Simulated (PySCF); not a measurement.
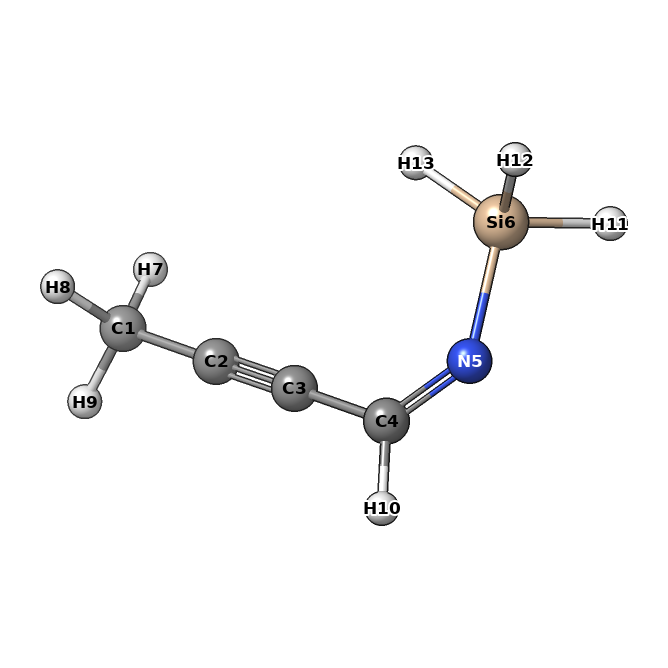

The geometry was computed by an optimisation with PBE0-D3(BJ)/def2-SVP. No frequency run is at hand to confirm it as a minimum. Method: delta-SCF UKS SCAN, pcX-1 on the ionised atom, pcseg-1 elsewhere, spin-free X2C (PySCF 2.14.0).

Give the core-electron binding energies (to vacuum; p and d levels without spin–orbit splitting) of C1 1s, C2 1s, C3 1s, C4 1s, N5 1s, Si6 1s, Si6 2p.

```json
{"atom": "C1", "level": "1s", "binding energy (eV)": "292.0"}
{"atom": "C2", "level": "1s", "binding energy (eV)": "290.7"}
{"atom": "C3", "level": "1s", "binding energy (eV)": "290.5"}
{"atom": "C4", "level": "1s", "binding energy (eV)": "292.4"}
{"atom": "N5", "level": "1s", "binding energy (eV)": "403.7"}
{"atom": "Si6", "level": "1s", "binding energy (eV)": "1846.7"}
{"atom": "Si6", "level": "2p", "binding energy (eV)": "107.1"}
```

Timing: a run of the PySCF calculation behind this (13 atoms in its input) took 46 s of wall time on one thread of Arm Neoverse V1, with a peak memory of 0.54 GiB. The host was shared with other jobs.
